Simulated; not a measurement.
# How the atoms sit in Na₃Bi

Na₃Bi (space group Pm3̄m, No. 221), with a = 6.053 Å. This is the relaxed structure, by PBEsol.

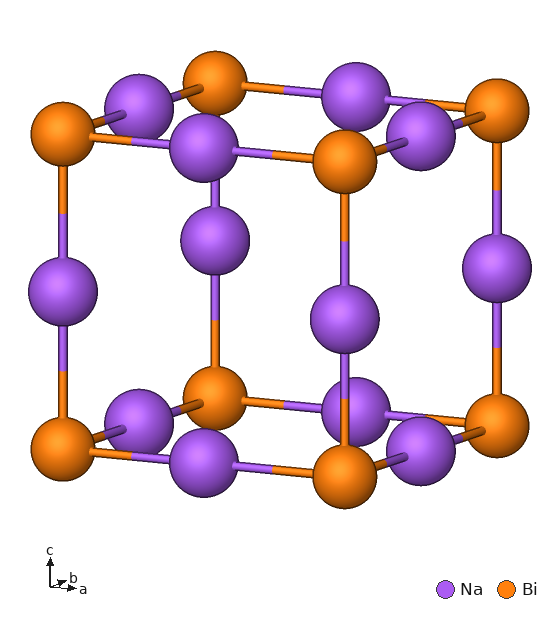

Each Na has two Bi neighbours, 3.03 Å away, in a straight line. Around each Bi lie six Na, at the corners of a regular octahedron, 3.03 Å away.

With 1 formula unit in a cell of 221.8 Å³ the density is 2.08 g/cm³. This arrangement was built for the calculation; it isn't taken from a measured crystal.

Cost of the run (cell relaxation, PBEsol, Na3Bi, 4 atoms, k-mesh 6×6×6, cutoff 420 eV): 5.6 s of wall time on 4 threads of Intel Xeon Platinum 8488C (Sapphire Rapids), shared host.
